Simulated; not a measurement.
# Thickness series of a HfN/AlN/TaN junction, part 2 of 8

Aim: the conductance of HfN/AlN/TaN junctions as the barrier thickens. The lower electrode is HfN rock salt(001), the upper one TaN rock salt(001); the barrier is AlN zinc blende(001) (N and N faces). In the first transport cell, after relaxation, the nearest pair of electrode and barrier is Hf–N at 2.28 Å, at a slant, at the lower face and Ta–N at 2.17 Å, at a slant, at the upper one. All share a net of side 3.203 Å, which strains the lower electrode by +0.0 %, the upper one by +2.5 % and the barrier by +2.9 %, against typed lattice constants near PBE's. The first steps treat the bulk electrodes alone.

PBE DFT, plane waves, PAW files (the session's first sound run).

So far: The starting structure; Layer spacing of the electrode, electrode HfN rock salt(001).

### Step 3. The strained electrode, electrode TaN rock salt(001)

System of this step: TaN. Symmetry: I4/mmm, No. 139, tetragonal system. Conventional cell: a = 3.203 Å, b = 3.203 Å, c = 4.343 Å, α = 90.00°, β = 90.00°, γ = 90.00°. Nearest to N lie 6 Ta at 2.17 to 2.26 Å. Ta has 6 N at 2.17 to 2.26 Å nearest. Farther neighbours and most contacts between anions are not listed.

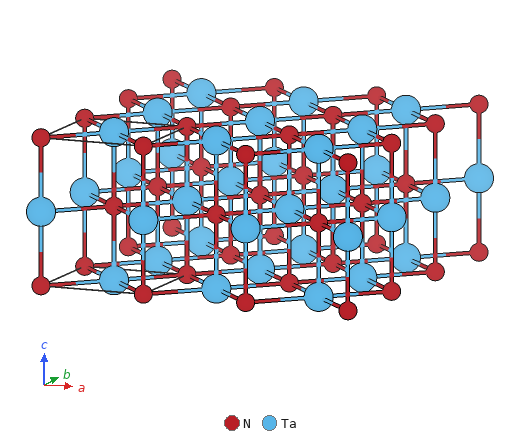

The cell of this step (nitrogen red, tantalum blue). 3×3×1 cells are drawn. Some periodic images of atoms are drawn too.

The electrode is held to the junction's net and relaxed along the normal; its spacing is used for the ideal lead layers.

input.yaml

```yaml
crystal:
  lattice:
    - [3.203, 0.0, 0.0]
    - [0.0, 3.203, 0.0]
    - [0.0, 0.0, 4.3431917718]
  atoms:
    - { symbol: "N", position: [0.0, 0.0, 0.0] }
    - { symbol: Ta, position: [0.5, 0.5, 0.0] }
    - { symbol: "N", position: [0.5, 0.5, 0.5] }
    - { symbol: Ta, position: [0.0, 0.0, 0.5] }
kpoints:
  mp_grid: { grid: [10, 10, 7] }
scf:
  occupations: { method: fermi_dirac, width: 0.1 }
  max_iter: 150
hamiltonian:
  xc: pbe
relax:
  f_tol: 0.01
  max_steps: 40
  cell: { fix: [a, b, angles] }
```

The run is started by

```sh
$ dft run input.yaml --threads 8 --pin off --max-ram 24576MiB --backend cpu --events-out ev --progress --plain --runs-dir out
```

Numbers of over 12 decimals in the logs are rounded to 6 here.

Output:

```text
[...]
Crystal: 4 atoms, lattice volume = 44.558 Å³
Basis set: ecut = 420 eV, 863 PW (Γ), exchange–correlation on 48×48×60 points (8 copies of the dense FFT grid, shifted against one another)
Bands: 22, of which v1, the nominal top of the filled ones, is band 18 counted from 1 (17 counted from 0)
Symmetry: 32 space group operations
[...]
k-points: 84 of 700
[...]
SCF iter   1: F=—  HF=-20635.734763 eV  |F-HF|=—  |Δ(HF+E_count)|=         —  Δρ=2.62e-3  dr2=1.62e-3  ethr=1.77e-3  ⟨swp⟩=5.2  Hψ=17484  notcnv=0  defer=1
automatic band count: the SCF goes on with 26 bands, as 22 were too few: the levels above may hold too much charge
[...]
SCF iter   2: F=—  HF=-20635.734401 eV  |F-HF|=—  |Δ(HF+E_count)|=   3.61e-4  Δρ=1.53e-3  dr2=6.11e-4  ethr=4.49e-6  ⟨swp⟩=2.0  Hψ=3272  notcnv=0
[...]
SCF iter   6: F=-20635.734703 eV  HF=-20635.734703 eV  |F-HF|=2.95e-10  |Δ(HF+E_count)|=   1.04e-8  Δρ=3.31e-6  dr2=2.06e-9  ethr=7.75e-11  ⟨swp⟩=2.4  Hψ=6619  notcnv=0
SCF 1 converged in 6 iterations: F = -20635.734703 eV  dr2 = 2.06e-9
[...]
relax step   1: F+E_penalty+E_count = -20635.73470334 eV  Δ(F+E_penalty+E_count) = +0.000e0 eV  max|allowed force component| = 3.501e-29 eV/Å  Δτ_max = 0.0000 Å  P = -8.809 GPa  Ω = 44.558 Å³  fix = [a, b, alpha, beta, gamma]  reactions: a -16.548, b -16.548 GPa  (6 SCF iters, dr2 threshold 1.00e-7 eV, accepted)
Crystal: 4 atoms, lattice volume = 44.963 Å³
Basis set: ecut = 420 eV, 887 PW (Γ), exchange–correlation on 48×48×60 points (8 copies of the dense FFT grid, shifted against one another)
Bands: 26, of which v1, the nominal top of the filled ones, is band 18 counted from 1 (17 counted from 0)
[...]
SCF iter   6: F=-20635.741492 eV  HF=-20635.741492 eV  |F-HF|=3.64e-12  |Δ(HF+E_count)|=   2.07e-9  Δρ=1.08e-6  dr2=3.86e-10  ethr=1.73e-11  ⟨swp⟩=1.1  Hψ=5826  notcnv=0
SCF 2 converged in 6 iterations: F = -20635.741492 eV  dr2 = 3.86e-10
relax step   2: F+E_penalty+E_count = -20635.74149207 eV  Δ(F+E_penalty+E_count) = -6.789e-3 eV  max|allowed force component| = 1.193e-29 eV/Å  Δτ_max = 0.0000 Å  P = -11.931 GPa  Ω = 44.963 Å³  energy of the carried Pulay correction = -1.255e-3 eV  fix = [a, b, alpha, beta, gamma]  reactions: a -17.790, b -17.790 GPa  (6 SCF iters, dr2 threshold 4.00e-7 eV, accepted)
Crystal: 4 atoms, lattice volume = 44.951 Å³
[...]
SCF iter   6: F=-20635.741539 eV  HF=-20635.741539 eV  |F-HF|=7.28e-12  |Δ(HF+E_count)|=  5.09e-11  Δρ=1.13e-7  dr2=3.43e-12  ethr=1.00e-12  ⟨swp⟩=1.0  Hψ=4707  notcnv=0
SCF 3 converged in 6 iterations: F = -20635.741539 eV  dr2 = 3.43e-12
relax step   3: F+E_penalty+E_count = -20635.74153889 eV  Δ(F+E_penalty+E_count) = -4.682e-5 eV  max|allowed force component| = 2.081e-29 eV/Å  Δτ_max = 0.0000 Å  P = -11.839 GPa  Ω = 44.951 Å³  energy of the carried Pulay correction = -1.217e-3 eV  fix = [a, b, alpha, beta, gamma]  reactions: a -17.754, b -17.754 GPa  (6 SCF iters, dr2 threshold 1.11e-7 eV, accepted)
[...]
relax step   4: F+E_penalty+E_count = -20635.74289955 eV  Δ(F+E_penalty+E_count) = -1.361e-3 eV  max|allowed force component| = 3.254e-29 eV/Å  Δτ_max = 0.0000 Å  P = -11.796 GPa  Ω = 44.951 Å³  fix = [a, b, alpha, beta, gamma]  reactions: a -17.727, b -17.727 GPa  stress off target by 6.67e-2 GPa on what of the cell is left free  SCF on the basis re-selected at this cell (its energy is not comparable with the rows above)  (6 SCF iters)
[...]
relax step   5: F+E_penalty+E_count = -20635.74288791 eV  Δ(F+E_penalty+E_count) = +1.163e-5 eV  max|allowed force component| = 1.854e-29 eV/Å  Δτ_max = 0.0000 Å  P = -11.826 GPa  Ω = 44.955 Å³  energy of the carried Pulay correction = -1.249e-5 eV  fix = [a, b, alpha, beta, gamma]  reactions: a -17.739, b -17.739 GPa  (6 SCF iters, dr2 threshold 1.11e-8 eV, accepted)
[...]
SCF iter   7: F=-20635.742901 eV  HF=-20635.742901 eV  |F-HF|=3.64e-12  |Δ(HF+E_count)|=  4.00e-11  Δρ=3.15e-7  dr2=2.03e-11  ethr=1.00e-12  ⟨swp⟩=3.0  Hψ=6937  notcnv=0
SCF 6 converged in 7 iterations: F = -20635.742901 eV  dr2 = 2.03e-11
relax step   6: F+E_penalty+E_count = -20635.74290051 eV  Δ(F+E_penalty+E_count) = -1.260e-5 eV  max|allowed force component| = 1.883e-29 eV/Å  Δτ_max = 0.0000 Å  P = -11.825 GPa  Ω = 44.955 Å³  fix = [a, b, alpha, beta, gamma]  reactions: a -17.739, b -17.739 GPa  stress off target by 9.14e-4 GPa on what of the cell is left free  SCF on the basis re-selected at this cell (its energy is not comparable with the rows above)  (7 SCF iters)
[...]
SCF converged after 7 iterations
Free energy (F): -20635.742901 eV
[...]
Internal energy: -20635.687809 eV  (E = F + TS)
E sigma→0 (E₀):  -20635.715355 eV
Entropy (-TS):   -0.055091 eV (-13.773 meV/atom)
Fermi energy:    20.401263 eV
[...]
--- Stress (GPa, compression-positive) ---
      -17.738524      -0.000000      -0.000000
       -0.000000     -17.738524      -0.000000
       -0.000000      -0.000000       0.000914
  P = ⅓ Tr σ = -11.8254 GPa (-118.254 kbar)
--- Relaxed structure (4 steps of the walk, 4 accepted, 2 SCFs on fresh bases) ---
[...]
cell:  # Å, volume = 44.9550 Å³
    - [3.203, 0, 0]
    - [0, 3.203, 0]
    - [0, 0, 4.381920]
  atoms:
    - { symbol: N, position: [0, 0, 0] }
    - { symbol: Ta, position: [0.500000, 0.500000, 0] }
    - { symbol: N, position: [0.500000, 0.500000, 0.5] }
    - { symbol: Ta, position: [0, 0, 0.5] }
```

Wall time 3.7 s (8 threads of Arm Neoverse V2, shared host); peak memory 0.43 GiB; 25 s of CPU time.

Step by step:

| step | energy less that of the first step (eV) | largest force component (eV/Å) | pressure (GPa) | volume (Å³) |
| --- | --- | --- | --- | --- |
| 1 | 0.0000 | 0.0000 | -8.81 | 44.56 |
| 2 | -0.0068 | 0.0000 | -11.93 | 44.96 |
| 3 | -0.0068 | 0.0000 | -11.84 | 44.95 |
| 4* | -0.0082 | 0.0000 | -11.80 | 44.95 |
| 5 | -0.0082 | 0.0000 | -11.83 | 44.96 |
| 6* | -0.0082 | 0.0000 | -11.83 | 44.96 |

Relaxation steps marked * repeat the geometry before them on a plane-wave basis chosen anew for their cell, so energy and pressure can jump there.

The run keeps the 32 symmetry operations that it works with, so distortions that break them were not tested.

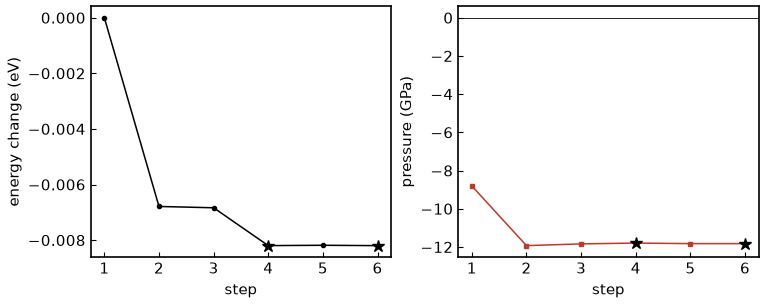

Energy and pressure along the relaxation. Stars mark steps on a basis chosen anew.

| conventional cell, symmetrised | before | after | change |
| --- | --- | --- | --- |
| a (Å) | 3.203 | 3.203 | +0.0 % |
| b (Å) | 3.203 | 3.203 | +0.0 % |
| c (Å) | 4.343 | 4.382 | +0.9 % |
| volume (Å³/atom) | 11.14 | 11.24 | +0.9 % |

Final coordinates:

```cif
data_structure
_symmetry_space_group_name_H-M 'P 1'
_symmetry_Int_Tables_number 1
_cell_length_a 3.2030
_cell_length_b 3.2030
_cell_length_c 4.3819
_cell_angle_alpha 90.000
_cell_angle_beta 90.000
_cell_angle_gamma 90.000
_cell_volume 44.96
loop_
_atom_site_label
_atom_site_type_symbol
_atom_site_fract_x
_atom_site_fract_y
_atom_site_fract_z
_atom_site_occupancy
N1 N 0.00000 0.00000 0.00000 1
Ta2 Ta 0.50000 0.50000 0.00000 1
N3 N 0.50000 0.50000 0.50000 1
Ta4 Ta 0.00000 0.00000 0.50000 1
```

Numbers from this step:

```yaml
free_energy: -20635.7429 eV
fermi_energy: 20.40 eV
pressure: -11.83 GPa
```

The cell grew by 0.9 % in volume.

(Part 2 of 8 ends here.)

[Logs are printed without paths, hosts, clocks, repeated set-up lines and the standing remarks that a program may print on its own settings, such as how far it seeks lower states.]

[Hosts, paths, dates, database ids (printed as entryN), source tags and the programs' standing remarks are cut or masked in the printed files.]
